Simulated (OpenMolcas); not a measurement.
# A workflow on SiH2F (SMILES F[SiH2])

Aim: a single-point energy (ROHF/STO-3G), then a single-point energy (CASSCF(3,3)/STO-3G), then the energy (CASPT2(3,3)/STO-3G), then a single-point energy (SC-NEVPT2(3,3)/STO-3G), then the energy (MRCI(3,3)/STO-3G) of SiH2F. 

The results are computed with OpenMolcas 26.06.

### Step 1. The structure to begin with

The species is SiH2F (4 atoms), meant as a doublet with charge 0. SMILES: `F[SiH2]`. The Si2–H3 distance was set to 3.619 Å, away from the relaxed value. At this shape a bond of the SMILES string is far longer than usual.

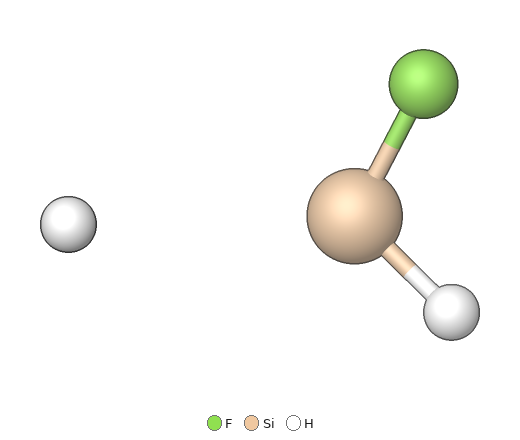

Viewed from a chosen angle; fluorine green, silicon light orange, hydrogen white.

### Step 2. The energy at ROHF/STO-3G (run 1)

File step1.inp:

```
>>> EXPORT MOLCAS_PRINT=2

&GATEWAY
  BasLib=$CurrDir
  Coord
  4
  angstrom
  F        2.852268      -0.767627      -0.403355
  Si       1.524528      -1.680087      -0.224715
  H       -1.219930       0.678520      -0.261640
  H        1.783168      -2.476307       0.956175
  Basis=STO-3G
  Group=NoSym

&SEWARD

&SCF
  UHF
  Spin=2
  Scramble=0.25
  PrOrbitals=1 1

&RASSCF
  FileOrb=$Project.UnaOrb
  Spin=2
  Nactel=1 0 0
  Inactive=12
  Ras2=1
  OutOrbitals=Canonical
  OrbListing=Nothing
```

The basis set STO-3G is read from a file made from the Basis Set Exchange's data (not shown).

Started as:

```bash
export MOLCAS_MEM=1860
pymolcas step1.inp > step1.log
```

What it wrote:

```text
--- Start Module: gateway ---
[...]
--- Stop Module: gateway /rc=_RC_ALL_IS_WELL_ ---
[...]
      Basis functions           16
[...]
--- Start Module: scf ---
[...]
       Convergence after  20 Iterations
[...]
::    Total SCF energy                               -384.6309371946
[...]
      Total spin, S                                     0.5099098167
[...]
--- Stop Module: scf /rc=_RC_ALL_IS_WELL_ ---
--- Start Module: rasscf ---
[...]
      Number of active orbitals                  1
[...]
      Spin quantum number                      0.5
[...]
      Active orbitals                            1
[...]
      Number of CSFs                             1
[...]
      Number of root(s) required                 1
[...]
      Convergence after  7 iterations
[...]
      printout of CI-coefficients larger than  0.05 for root  1
      energy=    -384.630903
      conf/sym  1     Coeff  Weight
             1  u   1.00000 1.00000
      Natural orbitals and occupation numbers for root  1
      sym 1:   1.000000
      ************************************************************************************************************************
      *                                                    Final results                                                     *
[...]
::    RASSCF root number  1 Total energy:   -384.63090348
[...]
      Total electronic charge=   25.000000
      Total            charge=   -0.000000
[...]
      Dipole Moment (debye):
      Origin of the operator (angstrom)=    1.9883   -1.2941   -0.2705
                   X= -3.3776E-01               Y= -4.1098E-01               Z=  2.5998E-01           Total=  5.9209E-01
      Quadrupole Moment (debye*angstrom):
[...]
--- Stop Module: rasscf /rc=_RC_ALL_IS_WELL_ ---
[...]
```

It took 2.2 s on 1 thread of Arm Neoverse V2, shared host; peak memory 0.37 GiB.

### Step 3. A single-point energy at CASSCF(3,3)/STO-3G (run 2)

File step2.inp:

```
&GATEWAY
 BASLIB = $CurrDir
 COORD
 4
 angstrom
 F        2.852268      -0.767627      -0.403355
 Si       1.524528      -1.680087      -0.224715
 H       -1.219930       0.678520      -0.261640
 H        1.783168      -2.476307       0.956175
 BASIS = STO-3G
 GROUP = NoSym

&SEWARD

&RASSCF
 FILEORB = $CurrDir/step1.RasOrb
 SPIN = 2
 NACTEL = 3 0 0
 INACTIVE = 11
 RAS2 = 3
 ORBLISTING = Nothing
```

The basis set STO-3G is read from a file made from the Basis Set Exchange's data (not shown).

Started as:

```bash
export MOLCAS_MEM=1860
pymolcas step2.inp > step2.log
```

What it wrote:

```text
--- Start Module: gateway ---
[...]
--- Stop Module: gateway /rc=_RC_ALL_IS_WELL_ ---
--- Start Module: seward ---
[...]
      Basis functions           16
--- Stop Module: seward /rc=_RC_ALL_IS_WELL_ ---
--- Start Module: rasscf ---
[...]
      Number of active orbitals                  3
[...]
      Spin quantum number                      0.5
[...]
      Active orbitals                            3
[...]
      Number of CSFs                             8
[...]
      Number of root(s) required                 1
[...]
      Convergence after 12 iterations
[...]
      printout of CI-coefficients larger than  0.05 for root  1
      energy=    -384.642234
      conf/sym  111     Coeff  Weight
             1  2u0   0.98966 0.97943
             8  0u2   0.14323 0.02051
      Natural orbitals and occupation numbers for root  1
      sym 1:   1.958891   0.999994   0.041115
      ************************************************************************************************************************
      *                                                    Final results                                                     *
[...]
::    RASSCF root number  1 Total energy:   -384.64223372
[...]
      Total electronic charge=   25.000000
      Total            charge=   -0.000000
[...]
      Dipole Moment (debye):
      Origin of the operator (angstrom)=    1.9883   -1.2941   -0.2705
                   X= -4.7864E-01               Y= -4.2901E-01               Z=  1.8096E-01           Total=  6.6775E-01
      Quadrupole Moment (debye*angstrom):
[...]
--- Stop Module: rasscf /rc=_RC_ALL_IS_WELL_ ---
[...]
```

Wall time 1.6 s (1 thread of Arm Neoverse V2, shared host); peak memory 0.37 GiB.

### Step 4. The energy at CASPT2(3,3)/STO-3G (run 3)

File step3.inp:

```
>>> EXPORT MOLCAS_PRINT=2

&GATEWAY
  BasLib
  $CurrDir
  Coord
  4
  angstrom
  F        2.852268      -0.767627      -0.403355
  Si       1.524528      -1.680087      -0.224715
  H       -1.219930       0.678520      -0.261640
  H        1.783168      -2.476307       0.956175
  Basis
  STO-3G
  Group
  NoSym

&SEWARD

&RASSCF
  FileOrb
  $CurrDir/step2.RasOrb
  Spin
  2
  Nactel
  3 0 0
  Inactive
  11
  Ras2
  3
  OrbListing
  Nothing

&CASPT2
  Imaginary
  0.1
  Frozen
  6
```

The basis set STO-3G is read from a file made from the Basis Set Exchange's data (not shown).

Started as:

```bash
export MOLCAS_MEM=1860
pymolcas step3.inp > step3.log
```

What it wrote:

```text
--- Start Module: gateway ---
[...]
--- Stop Module: gateway /rc=_RC_ALL_IS_WELL_ ---
[...]
      Basis functions           16
[...]
--- Start Module: rasscf ---
[...]
      Number of active orbitals                  3
[...]
      Spin quantum number                      0.5
[...]
      Active orbitals                            3
[...]
      Number of CSFs                             8
[...]
      Number of root(s) required                 1
[...]
      Convergence after  4 iterations
[...]
      printout of CI-coefficients larger than  0.05 for root  1
      energy=    -384.642234
      conf/sym  111     Coeff  Weight
             1  2u0   0.98966 0.97943
             8  0u2   0.14323 0.02051
      Natural orbitals and occupation numbers for root  1
      sym 1:   1.958891   0.999994   0.041115
      ************************************************************************************************************************
      *                                                    Final results                                                     *
[...]
::    RASSCF root number  1 Total energy:   -384.64223372
[...]
      Total electronic charge=   25.000000
      Total            charge=   -0.000000
[...]
      Dipole Moment (debye):
      Origin of the operator (angstrom)=    1.9883   -1.2941   -0.2705
                   X= -4.7864E-01               Y= -4.2902E-01               Z=  1.8097E-01           Total=  6.6776E-01
      Quadrupole Moment (debye*angstrom):
[...]
--- Stop Module: rasscf /rc=_RC_ALL_IS_WELL_ ---
--- Start Module: caspt2 ---
[...]
 ###    WARNING: User changed nr of frozen orbitals.                         ###
 ###############################################################################
[...]
      E2 (Variational):          -0.0444023194
      Total energy:            -384.6866360394
[...]
      Reference weight:           0.97646
[...]
::    CASPT2 Root  1     Total energy:   -384.68663604
[...]
--- Stop Module: caspt2 /rc=_RC_ALL_IS_WELL_ ---
[...]
```

Run time: 1.6 s. Hardware: 1 thread of Arm Neoverse V2, shared host; peak memory 0.37 GiB.

### Step 5. The energy at SC-NEVPT2(3,3)/STO-3G (run 4)

File step4.inp:

```
>>> EXPORT MOLCAS_PRINT=2

&GATEWAY
 BasLib=$CurrDir
 Coord
 4
 angstrom
 F        2.852268      -0.767627      -0.403355
 Si       1.524528      -1.680087      -0.224715
 H       -1.219930       0.678520      -0.261640
 H        1.783168      -2.476307       0.956175
 Basis=STO-3G
 Group=NoSym

&SEWARD

&RASSCF
 FileOrb=$CurrDir/step2.RasOrb
 Spin=2
 Nactel=3 0 0
 Inactive=11
 Ras2=3
 OrbListing=Nothing

&CASPT2
 SC-NEVPT2
 Frozen=6
```

The basis set STO-3G is read from a file made from the Basis Set Exchange's data (not shown).

Started as:

```bash
export MOLCAS_MEM=1860
pymolcas step4.inp > step4.log
```

What it wrote:

```text
--- Start Module: gateway ---
[...]
--- Stop Module: gateway /rc=_RC_ALL_IS_WELL_ ---
[...]
      Basis functions           16
[...]
--- Start Module: rasscf ---
[...]
      Number of active orbitals                  3
[...]
      Spin quantum number                      0.5
[...]
      Active orbitals                            3
[...]
      Number of CSFs                             8
[...]
      Number of root(s) required                 1
[...]
      Convergence after  4 iterations
[...]
      printout of CI-coefficients larger than  0.05 for root  1
      energy=    -384.642234
      conf/sym  111     Coeff  Weight
             1  2u0   0.98966 0.97943
             8  0u2   0.14323 0.02051
      Natural orbitals and occupation numbers for root  1
      sym 1:   1.958891   0.999994   0.041115
      ************************************************************************************************************************
      *                                                    Final results                                                     *
[...]
::    RASSCF root number  1 Total energy:   -384.64223372
[...]
      Total electronic charge=   25.000000
      Total            charge=   -0.000000
[...]
      Dipole Moment (debye):
      Origin of the operator (angstrom)=    1.9883   -1.2941   -0.2705
                   X= -4.7864E-01               Y= -4.2902E-01               Z=  1.8097E-01           Total=  6.6776E-01
      Quadrupole Moment (debye*angstrom):
[...]
--- Stop Module: rasscf /rc=_RC_ALL_IS_WELL_ ---
--- Start Module: caspt2 ---
[...]
 ###    WARNING: User changed nr of frozen orbitals.                         ###
 ###############################################################################
[...]
      E2 (Variational):          -0.0419530455
[...]
      E2 (Variational):          -0.0419470458
      Total energy:            -384.6841807658
[...]
      Reference weight:           0.97894
[...]
::    SC-NEVPT2 Root  1     Total energy:   -384.68418077
[...]
--- Stop Module: caspt2 /rc=_RC_ALL_IS_WELL_ ---
[...]
```

It took 1.6 s on 1 thread of Arm Neoverse V2, shared host; peak memory 0.37 GiB.

### Step 6. A single-point energy at MRCI(3,3)/STO-3G (run 5)

File step5.input:

```
>>> EXPORT MOLCAS_PRINT=2

&GATEWAY
  BasLib
  $CurrDir
  Coord
  4
  angstrom
  F        2.852268      -0.767627      -0.403355
  Si       1.524528      -1.680087      -0.224715
  H       -1.219930       0.678520      -0.261640
  H        1.783168      -2.476307       0.956175
  Basis
  STO-3G
  Group
  NoSym

&SEWARD

&RASSCF
  FileOrb
  $CurrDir/step2.RasOrb
  Spin
  2
  Nactel
  3 0 0
  Inactive
  11
  Ras2
  3
  OrbListing
  Nothing

&MOTRA
  LumOrb
  Frozen
  6

&GUGA
  Electrons
  13
  Spin
  2
  Inactive
  5
  Active
  3
  CIAll
  1

&MRCI
  SDCI
```

The basis set STO-3G is read from a file made from the Basis Set Exchange's data (not shown).

Started as:

```bash
export MOLCAS_MEM=1860
pymolcas step5.input > step5.log
```

What it wrote:

```text
--- Start Module: gateway ---
[...]
--- Stop Module: gateway /rc=_RC_ALL_IS_WELL_ ---
[...]
      Basis functions           16
[...]
      Number of active orbitals                  3
[...]
      Spin quantum number                      0.5
[...]
      Active orbitals                            3
[...]
      Number of CSFs                             8
[...]
      Number of root(s) required                 1
[...]
      Convergence after  4 iterations
[...]
      printout of CI-coefficients larger than  0.05 for root  1
      energy=    -384.642234
      conf/sym  111     Coeff  Weight
             1  2u0   0.98966 0.97943
             8  0u2   0.14323 0.02051
      Natural orbitals and occupation numbers for root  1
      sym 1:   1.958891   0.999994   0.041115
      ************************************************************************************************************************
      *                                                    Final results                                                     *
[...]
::    RASSCF root number  1 Total energy:   -384.64223372
[...]
      Dipole Moment (debye):
      Origin of the operator (angstrom)=    1.9883   -1.2941   -0.2705
                   X= -4.7864E-01               Y= -4.2902E-01               Z=  1.8097E-01           Total=  6.6776E-01
      Quadrupole Moment (debye*angstrom):
[...]
      *** WARNING: Default frozen orbitals is overwritten by user input.
      *** Default values:   3
[...]
--- Start Module: guga ---
[...]
--- Stop Module: guga /rc=_RC_ALL_IS_WELL_ ---
--- Start Module: mrci ---
[...]
       (But an ACPF correction will be computed)
       USE THE DEFAULT ACPF G-VALUE GFAC=  0.15384615384615385
[...]
                      CI ENERGY:  -384.69939649
[...]
                ACPF CORRECTION:    -0.00262752
[...]
      Total electronic charge=   25.000000
      Total            charge=   -0.000000
[...]
     ACPF CORRECTION:     -0.00262752
[...]
  CI State   1     Total energy:   -384.69939649     QDav:     -0.00313142     QACPF:     -0.00262752
[...]
--- Stop Module: mrci /rc=_RC_ALL_IS_WELL_ ---
[...]
```

Wall time 1.8 s (1 thread of Arm Neoverse V2, shared host); peak memory 0.37 GiB.

### Step 7. Results

| quantity | value |
| --- | --- |
| run 1, ROHF/STO-3G: total energy | -384.63090 Eh |
| run 1, ROHF/STO-3G: dipole moment | 0.59 D |
| run 2, CASSCF(3,3)/STO-3G: total energy | -384.64223 Eh |
| run 2, CASSCF(3,3)/STO-3G: dipole moment (CASSCF density) | 0.67 D |
| run 3, CASPT2(3,3)/STO-3G: total energy | -384.68664 Eh |
| run 3, CASPT2(3,3)/STO-3G: dipole moment (CASSCF density) | 0.67 D |
| run 4, SC-NEVPT2(3,3)/STO-3G: total energy | -384.68418 Eh |
| run 4, SC-NEVPT2(3,3)/STO-3G: dipole moment (CASSCF density) | 0.67 D |
| run 5, MRCI(3,3)/STO-3G: total energy | -384.69940 Eh |
| run 5, MRCI(3,3)/STO-3G: dipole moment (CASSCF density) | 0.67 D |

In words: Mulliken charges (run 2, CASSCF(3,3)/STO-3G) run from -0.34 on F1 to +0.58 on Si2; they depend strongly on the basis.
